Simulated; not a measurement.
## C2H8AlN: a changed input and its effect

System: C2H8AlN.
Method of run 1: RKS wB97X-V/def2-TZVPP.

The geometry comes from this level: PBE0-D4/def2-TZVP. Text and figures count atoms from 1; the logs count them from 0 in places.

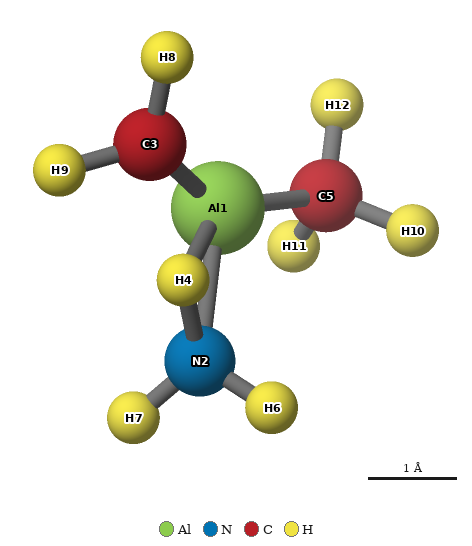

**Figure 1.** The structure as given in the input (ball-and-stick view, seen at a tilt; atoms are numbered from 1 in the order of the input). Sticks mark near contacts.

**The input, run 1**
```yaml
crystal:
  periodic: [false, false, false]
  atoms:
    - {symbol: Al, position_ang: [-0.225737, 0.274669, -0.182269]}
    - {symbol: N, position_ang: [0.972796, -1.270628, -0.152963]}
    - {symbol: C, position_ang: [-1.621633, -0.938964, -0.285039]}
    - {symbol: H, position_ang: [-0.207495, -1.618293, 0.030244]}
    - {symbol: C, position_ang: [0.481375, 1.995865, 0.399227]}
    - {symbol: H, position_ang: [1.522004, -1.471806, 0.672885]}
    - {symbol: H, position_ang: [1.462879, -1.632716, -0.961792]}
    - {symbol: H, position_ang: [-2.626070, -0.792187, 0.108933]}
    - {symbol: H, position_ang: [-1.661480, -1.582709, -1.171279]}
    - {symbol: H, position_ang: [0.954872, 1.923930, 1.383180]}
    - {symbol: H, position_ang: [1.246607, 2.354032, -0.296860]}
    - {symbol: H, position_ang: [-0.298218, 2.758907, 0.455632]}
basis:
  gaussian: {orbitals: def2-TZVPP}
hamiltonian: {xc: {name: wB97X-V}}
```

Command:
```bash
dft run in.yaml --threads 4 --pin off --events-out ev --progress --plain --max-ram 9574MiB
```

Hardware: 4 threads of Intel Xeon @ 2.50GHz, 180 GiB of memory available, shared host.

**Output (run 1)**
```
Functional definition: wB97X-V
  parameter omega = 0.3/bohr
  parameter cx = 0.167
  parameter cx1 = 0.603
  parameter cx2 = 1.194
  parameter css0 = 0.556
  parameter css1 = -0.257
  parameter cos0 = 1.219
  parameter cos1 = -1.850
  parameter b = 6.0
  parameter c = 0.01
  exchange = spin_sum(e_x_unif_sr(omega)*poly(b97_u_x, 1 - cx, cx1, cx2)) + cx*exact_x_sr(omega) + exact_x_lr(omega)
  correlation = spin_sum(e_c_pw_same_spin*poly(b97_u_same, css0, css1))
      + integral(e_c_pw_opposite_spin*poly(b97_u_opposite, cos0, cos1)) + vv10(b, c)
1275 factors; their error is unknown
339 factors; integrals over basis functions are off by at most 9.5e-6 eV
mean field evaluation 1: about -10280.2475 eV, gradient 6.5e1 eV
mean field evaluation 2: about -10283.2619 eV, gradient 5.2e1 eV
mean field evaluation 4: about -10289.4018 eV, gradient 2.0e0 eV
mean field evaluation 8: about -10289.4231 eV, gradient 1.6e-1 eV
mean field evaluation 16: about -10289.4205 eV, gradient 2.3e-4 eV
mean field -10289.42047015 eV, -378.1292278582 hartree, gradient 6.5e-6 eV, S^2 0.000000; 0 other end points of the search recorded, 0 dependent functions left out
reference -10289.42046789 eV, -378.1292277754 hartree; 20, 20 occupied and 227, 227 virtual orbitals, 1275 factors
Total energy: -10289.42046789 eV, -378.1292277754 hartree
```

For run 2 the input was changed thus:
```diff
-    - {symbol: Al, position_ang: [-0.225737, 0.274669, -0.182269]}
-    - {symbol: N, position_ang: [0.972796, -1.270628, -0.152963]}
-    - {symbol: C, position_ang: [-1.621633, -0.938964, -0.285039]}
-    - {symbol: H, position_ang: [-0.207495, -1.618293, 0.030244]}
-    - {symbol: C, position_ang: [0.481375, 1.995865, 0.399227]}
-    - {symbol: H, position_ang: [1.522004, -1.471806, 0.672885]}
-    - {symbol: H, position_ang: [1.462879, -1.632716, -0.961792]}
-    - {symbol: H, position_ang: [-2.626070, -0.792187, 0.108933]}
-    - {symbol: H, position_ang: [-1.661480, -1.582709, -1.171279]}
-    - {symbol: H, position_ang: [0.954872, 1.923930, 1.383180]}
-    - {symbol: H, position_ang: [1.246607, 2.354032, -0.296860]}
-    - {symbol: H, position_ang: [-0.298218, 2.758907, 0.455632]}
+    - {symbol: Al, position_ang: [-0.430536, 0.178717, -0.013015]}
+    - {symbol: N, position_ang: [1.037682, -1.243971, -0.119896]}
+    - {symbol: C, position_ang: [-1.945668, -0.738435, -0.335390]}
+    - {symbol: H, position_ang: [0.513343, -2.090960, -0.324598]}
+    - {symbol: C, position_ang: [0.480264, 1.865176, 0.389694]}
+    - {symbol: H, position_ang: [1.553453, -1.392757, 0.741445]}
+    - {symbol: H, position_ang: [1.715433, -1.105179, -0.862464]}
+    - {symbol: H, position_ang: [-2.946290, -0.315415, -0.361755]}
+    - {symbol: H, position_ang: [-1.954176, -1.811138, -0.532430]}
+    - {symbol: H, position_ang: [1.018676, 1.830148, 1.342006]}
+    - {symbol: H, position_ang: [1.202551, 2.143466, -0.384148]}
+    - {symbol: H, position_ang: [-0.244832, 2.680448, 0.460451]}
```

How does run 2 compare with run 1?

With the same method and basis, run 2 lies 15.0 kcal/mol lower.

**Output (run 2)**
```
Functional definition: wB97X-V
  parameter omega = 0.3/bohr
  parameter cx = 0.167
  parameter cx1 = 0.603
  parameter cx2 = 1.194
  parameter css0 = 0.556
  parameter css1 = -0.257
  parameter cos0 = 1.219
  parameter cos1 = -1.850
  parameter b = 6.0
  parameter c = 0.01
  exchange = spin_sum(e_x_unif_sr(omega)*poly(b97_u_x, 1 - cx, cx1, cx2)) + cx*exact_x_sr(omega) + exact_x_lr(omega)
  correlation = spin_sum(e_c_pw_same_spin*poly(b97_u_same, css0, css1))
      + integral(e_c_pw_opposite_spin*poly(b97_u_opposite, cos0, cos1)) + vv10(b, c)
1275 factors; their error is unknown
339 factors; integrals over basis functions are off by at most 1.1e-5 eV
mean field evaluation 1: about -10279.4439 eV, gradient 6.8e1 eV
mean field evaluation 2: about -10281.4468 eV, gradient 5.8e1 eV
mean field evaluation 4: about -10290.0376 eV, gradient 3.1e0 eV
mean field evaluation 8: about -10290.0721 eV, gradient 9.8e-2 eV
mean field evaluation 16: about -10290.0699 eV, gradient 3.3e-5 eV
mean field -10290.06987185 eV, -378.1530929306 hartree, gradient 3.3e-5 eV, S^2 0.000000; 0 other end points of the search recorded, 0 dependent functions left out
reference -10290.06986967 eV, -378.1530928503 hartree; 20, 20 occupied and 227, 227 virtual orbitals, 1275 factors
Total energy: -10290.06986967 eV, -378.1530928503 hartree
```

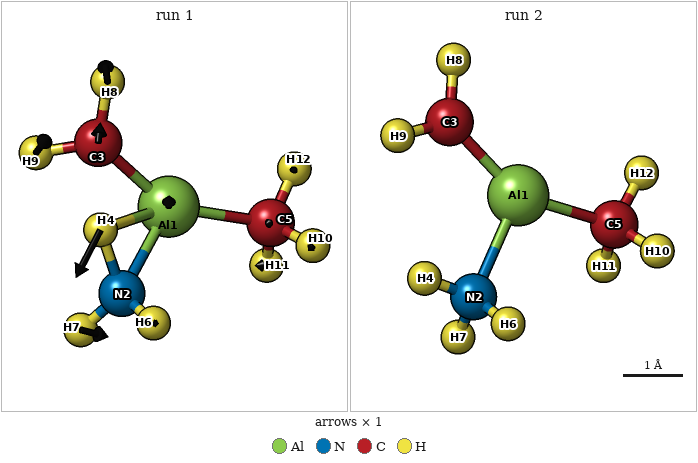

**Figure 2.** The two input geometries at one scale (ball-and-stick view, seen at a tilt). The black arrows on the first give the shifts of the atoms after the best rigid fit, at true length. The largest move after the best rigid fit is that of H4, 0.94 Å. Largest moves by element: H 0.94 Å, C 0.39 Å, Al 0.28 Å, N 0.07 Å. Among the contacts that change: Al1–H4 1.905 → 2.478 Å, N2–H4 1.244 → 1.017 Å, Al1–N2 1.956 → 2.047 Å, Al1–C3 1.853 → 1.800 Å.

**The two runs side by side**

```tsv
quantity	run 1	run 2
outcome	converged	converged
total energy (hartree)	−378.129228	−378.153093
basis functions	247	247
wall time (shared host)	11 s	9.5 s
```
